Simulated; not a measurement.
# FGeH3OSi: what the fields show

Input file:

```
crystal:
  periodic: [false, false, false]
  atoms:
    - {symbol: F, position_ang: [0.890026, -1.599508, 1.603397]}
    - {symbol: Ge, position_ang: [-0.347298, -2.244761, 0.524792]}
    - {symbol: O, position_ang: [-0.643985, -0.769820, -0.402737]}
    - {symbol: Si, position_ang: [-0.078482, 0.783745, -0.427166]}
    - {symbol: H, position_ang: [-0.796317, 1.505014, -1.507400]}
    - {symbol: H, position_ang: [-0.342184, 1.454231, 0.871234]}
    - {symbol: H, position_ang: [1.379539, 0.802998, -0.707721]}
basis:
  gaussian: {orbitals: def2-TZVPP}
hamiltonian: {xc: pbe0, dispersion: d4}
output: {orbitals: {seedname: orbitals}}
```

Run with:

```sh
dft run in.yaml --threads 4 --pin off --events-out ev --progress --plain --max-ram 10444MiB
```

Geometry: PBE0-D4/def2-TZVP.

The calculation used RKS PBE0-D4/def2-TZVPP.

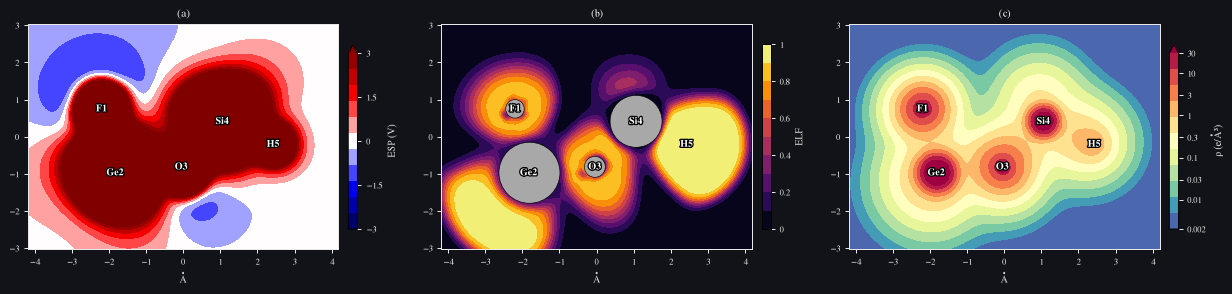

Figure 1. (a) electrostatic potential; (b) ELF; (c) electron density on the plane of atoms O3, Si4 and H5. Grey discs cover the atomic cores in the ELF map.

### What do the fields say about this system?

The section cuts through F, Ge, O, Si and H sites. Si–O (1.65 Å): the density is about 1.1 e/Å³ at the midpoint; the ELF peaks at about 0.85 between the atoms, as expected for a polar covalent bond. Ge–F (1.76 Å): ρ at the midpoint is about 0.91 e/Å³; the ELF peaks at about 0.80 in the valence shell of F, 0.5 Å from its nucleus, and is about 0.25 at the midpoint. Ge–O (1.77 Å): ρ is about 0.97 e/Å³ halfway; the ELF peaks at about 0.85 in the valence shell of O, 0.6 Å from its nucleus, and is about 0.25 at the midpoint. Si–H (1.48 Å): the density is about 0.82 e/Å³ at the midpoint; the ELF climbs to about 1 towards the hydrogen, as it does in any bond to H. The ELF also peaks beside O3 and F1, away from the bonds: lone-pair regions. In this plane, outside the dense part of the molecule, the potential is most negative (−1.4 V) near F1.

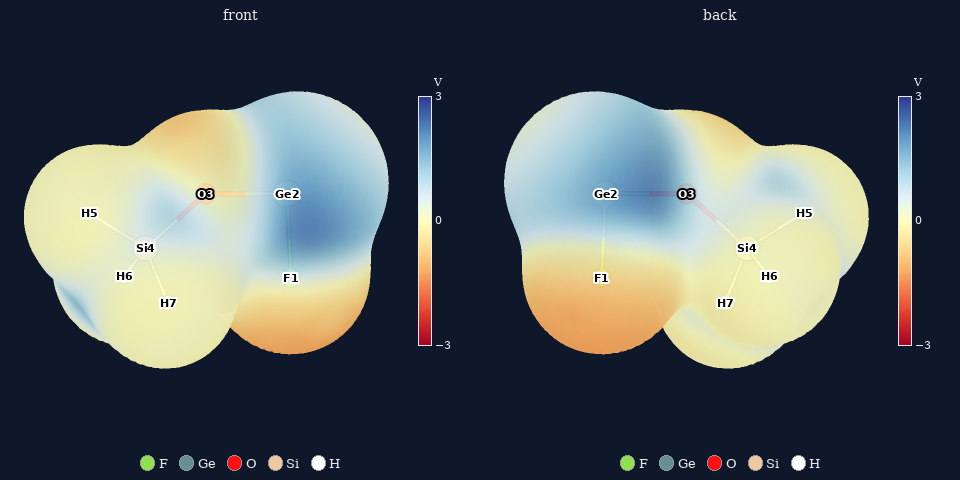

Figure 2. The molecular electrostatic potential painted on the density surface at 0.002 e/bohr³, seen from the front and from behind; the colour scale runs from red (negative) to blue (positive).

### Where is the surface potential most negative and most positive?

The most negative region (about −1.2 V) lies over F1, the most positive (about +2.2 V) over Ge2.

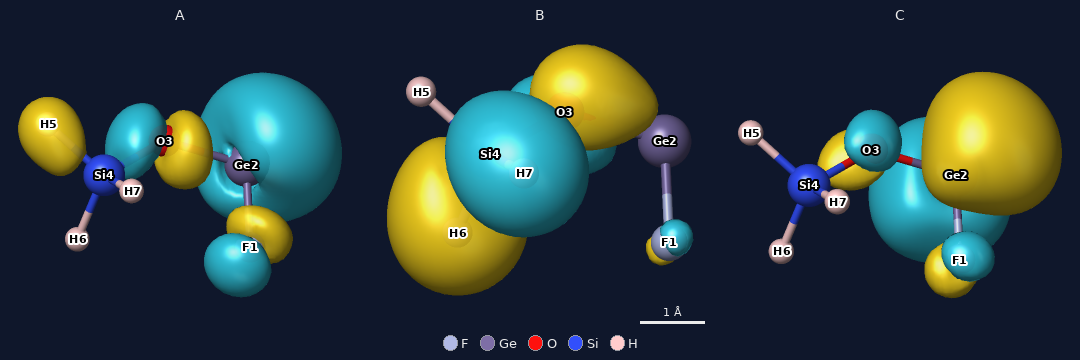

Figure 3. Three frontier orbitals at ±0.1 Å⁻³ᐟ² (yellow and cyan are the two phases), in no order.

### Which picture is the HOMO−1, the HOMO and the LUMO?

B is the HOMO−1 (−9.03 eV). Its weight (Hirshfeld) is mainly on Si4 (about 30 %), O3 (about 25 %), H7 (about 20 %) and H6 (about 20 %). A is the HOMO (−8.53 eV). Its weight (Hirshfeld) is mainly on Ge2 (about 65 %), F1 (about 15 %) and O3 (about 15 %). C is the LUMO (−2.27 eV). Its weight (Hirshfeld) is mainly on Ge2 (about 85 %) and O3 (about 5 %).

### What is the HOMO–LUMO gap?

6.26 eV between the orbital energies.

The PBE0-D4/def2-TZVPP single point behind this (7 atoms in its input) took 2.1 s (wall time) on 4 threads of Arm Neoverse V1. The host was shared, so the time is rough. The program was a development build.
